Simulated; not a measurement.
C$_{48}$H$_{18}$S$_{16}$ (SMILES c1cc2sc(-c3cc4sc(-c5cc6sc(-c7cc8sc(-c9cc%10sc(-c%11cc%12sc(-c%13cc%14sc(-c%15cc%16sccc%16s%15)cc%14s%13)cc%12s%11)cc%10s9)cc8s7)cc6s5)cc4s3)cc2s1), 82 atoms.

Geometry: PBE-D4/def2-SVP.

Method: RKS PBE0-D4/def2-SVP.

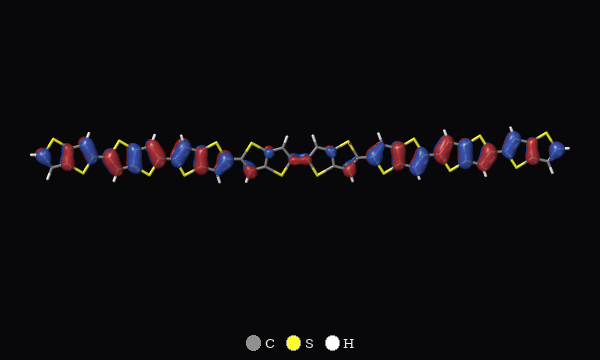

C$_{48}$H$_{18}$S$_{16}$ (SMILES c1cc2sc(-c3cc4sc(-c5cc6sc(-c7cc8sc(-c9cc%10sc(-c%11cc%12sc(-c%13cc%14sc(-c%15cc%16sccc%16s%15)cc%14s%13)cc%12s%11)cc%10s9)cc8s7)cc6s5)cc4s3)cc2s1). The HOMO−1 at ±0.05 Å⁻³ᐟ² (blue and red are the two phases), seen across its widest extent.

**Describe this orbital and give its energy.**

No atom holds more than about 5 % of it (Hirshfeld); by element the shares are C 90 % and S 10 %. Its energy is −5.38 eV.

Cost: a run of the PBE0-D4/def2-SVP single point behind this (82 atoms in its input) took 10 s of wall time on one NVIDIA H100 GPU, with 11 threads of AMD EPYC 7R13. The host was shared with other jobs. The program was a development build.
